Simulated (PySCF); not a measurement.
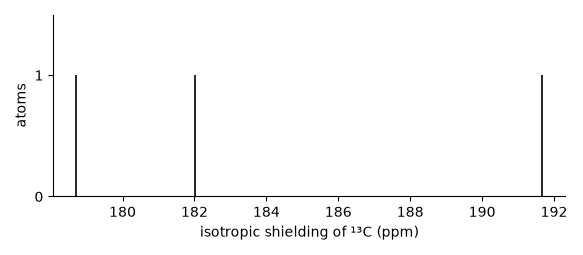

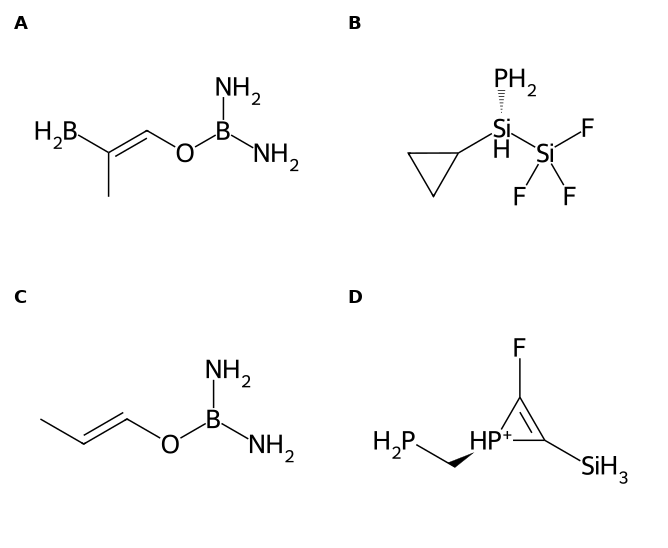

The sticks are computed shieldings of one of the molecules, for one fixed geometry (GFN2-xTB) with near-equal lines merged to their mean. Low shielding means a high chemical shift. Method: GIAO PBE0/pcSseg-1 NMR shielding, non-relativistic, gas phase (PySCF 2.14.0).

Match the spectrum to a structure.

Answer. B, `F[Si](F)(F)[Si@@H](P)C1CC1`. Its 3 C atoms give lines at 178.7, 182.0, 191.7 ppm.

The geometry is semi-empirical. Around B, P, Si such bond lengths and angles can be off by a tenth of an ångström or more and by several degrees, and values that hang on the shape move with them.

Cost: 4 timed runs behind this (PBE0/pcSseg-1 NMR shielding; inputs of 15 to 18 atoms) needed 28 to 75 s of wall time each, on one thread of Arm Neoverse N1 or Arm Neoverse V2. The hosts were shared with other jobs.
